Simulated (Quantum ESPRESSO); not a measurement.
# Bands of As along high-symmetry lines

A single layer of As with a hexagonal cell, 1.4 Å from its lowest to its highest nuclei, with a = 3.611 Å in the plane. The bands below were calculated in Quantum ESPRESSO with the PBE functional (a plane-wave cutoff of 1361 eV). Dots are the computed points. Zero is the top of the valence band.

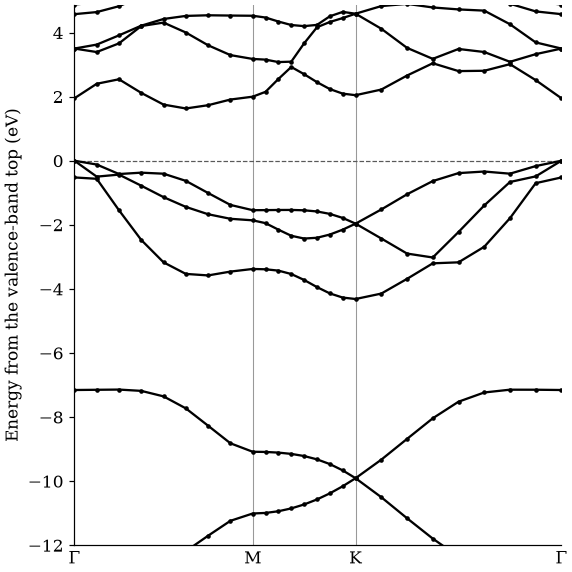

On the lines shown, the highest filled state is at Γ, the lowest empty one between M and Γ (about 37 % of the way from M). That makes an indirect gap of 1.63 eV. Vertical transitions start at 1.95 eV, at Γ. The top valence bands (3 of them) reach down to −4.3 eV. Gaps from PBE tend to fall short of measured ones, often by a third or more. The run leaves out spin–orbit coupling, which splits some of these bands by up to a few tenths of an eV.

| point | highest filled (eV) | lowest empty (eV) | difference (eV) |
| --- | --- | --- | --- |
| Γ | 0.00 | 1.95 | 1.95 |
| M | −1.54 | 2.00 | 3.54 |
| K | −1.96 | 2.04 | 4.01 |

Wall times in the study that this comes from, which may hold more runs than are used here (Quantum ESPRESSO's pw.x, PBE, As, 2 atoms, cutoff 100 Ry), all on 8 MPI ranks of Arm Neoverse V1, shared host:

| run | k-mesh | wall time |
| --- | --- | --- |
| SCF | 12×12×1 | 28 s |
| bands at fixed density | – | 10 s |

Each time is that of one step. Some steps read the files of earlier runs, which need not all be listed here.

[This study's Quantum ESPRESSO runs used version 7.5.]
